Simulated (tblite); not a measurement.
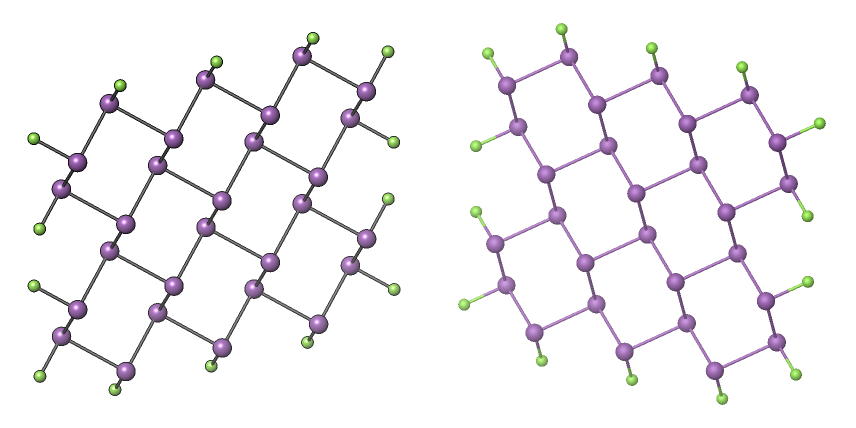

The same structure drawn twice, from different directions. Colours: antimony purple, fluorine green.

Geometry: a distorted geometry made from a computed force field structure, not a minimum.

Q: Which formula does it have?

A: Sb₂₈F₁₄, 42 atoms: 28 antimony and 14 fluorine.

Q: What is its SMILES?

A: [F][Sb]1[Sb]([F])[Sb]2[Sb]([F])[Sb]3[Sb]([F])[Sb]([F])[Sb]([F])[Sb]4[Sb]5[Sb]([F])[Sb]([F])[Sb]([F])[Sb]6[Sb]([F])[Sb]7[Sb]([F])[Sb]([F])[Sb]([F])[Sb]8[Sb]([Sb]1[F])[Sb]2[Sb]([Sb]34)[Sb]([Sb]78)[Sb]65

Q: Count the bonded pairs by element.

A: 35 Sb–Sb, 14 F–Sb.

The GFN1-xTB geometry optimisation behind this (42 atoms in its input) took 42 s on 4 threads of Arm Neoverse V1, with a peak memory of 0.17 GiB. The host was shared with other jobs.
